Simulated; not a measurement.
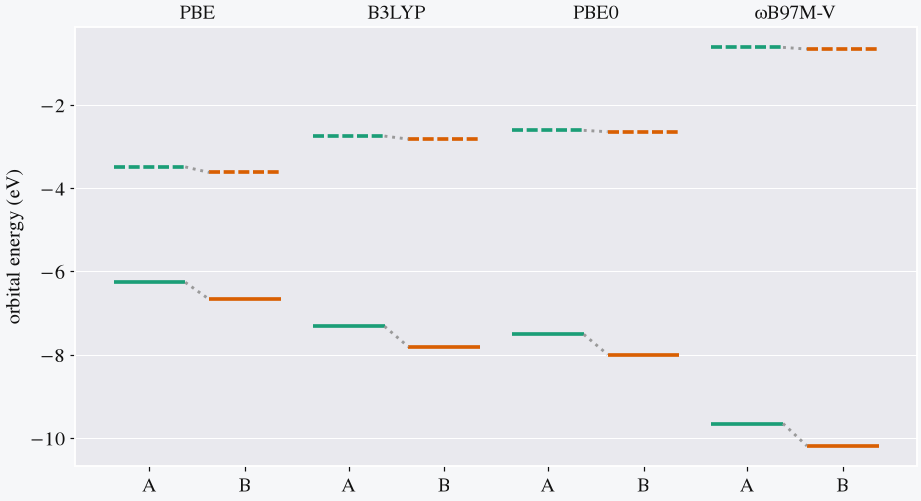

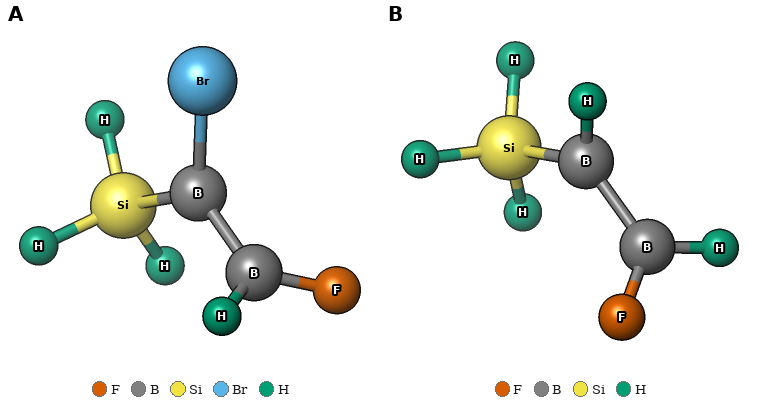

One change: A, B₂SiH₄BrF (SMILES FBB([SiH3])Br), becomes B, B₂SiH₅F (SMILES FBB[SiH3]). Br on B is replaced by H. HOMO (solid) and LUMO (dashed) computed in def2-TZVPP at PBE0-D4/def2-TZVP geometries, both minima by their frequencies, gas phase.

### What does the change do to HOMO and LUMO?

PBE: the HOMO falls by 0.41 eV, the LUMO falls by 0.13 eV, and the separation goes from 2.77 to 3.05 eV. B3LYP: the HOMO falls by 0.49 eV, the LUMO falls by 0.07 eV, and the separation goes from 4.57 to 4.99 eV. PBE0: the HOMO falls by 0.48 eV, the LUMO falls by 0.03 eV, and the separation goes from 4.90 to 5.35 eV. ωB97M-V: the HOMO falls by 0.54 eV, the LUMO falls by 0.04 eV, and the separation goes from 9.03 to 9.53 eV.

### Do the functionals agree on the effect?

They agree on the direction for both levels; the HOMO shift lies between −0.54 and −0.41 eV and the LUMO shift between −0.13 and −0.03 eV, while the separations themselves differ by up to 6.5 eV between functionals.

Known limits of this run: one conformer of each flexible molecule.
